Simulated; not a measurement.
# How the atoms of SnO₂ vibrate

SnO₂ in the trigonal space group P3̄m1. Drawn are two of the zone-centre modes. The arrows give direction and relative size of each atom's displacement. Modes computed with PBE by linear response (a plane-wave cutoff of 420 eV and 9 × 9 × 6 k-points), at the computed lattice constants.

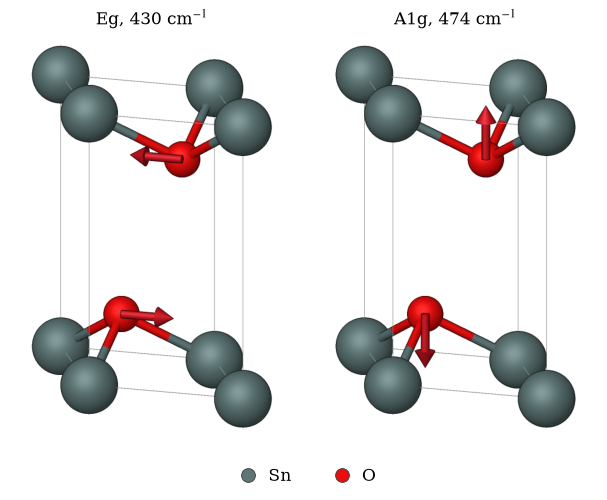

- The Eg mode at 430 cm⁻¹ is twofold, so the motion can also point elsewhere; in it only O atoms move. It is seen in Raman scattering.
- The A1g mode at 474 cm⁻¹: the Sn atom stays at rest and the O atoms move. It is seen in Raman scattering.

The structure was drawn up for calculations; no measured crystal of this kind stands behind it.

The run (DFPT phonons and Raman tensors, PBE, SnO2, 3 atoms, k-mesh 9×9×6, cutoff 420 eV) took 7.7 min on 4 threads of Arm Neoverse V2, shared host.
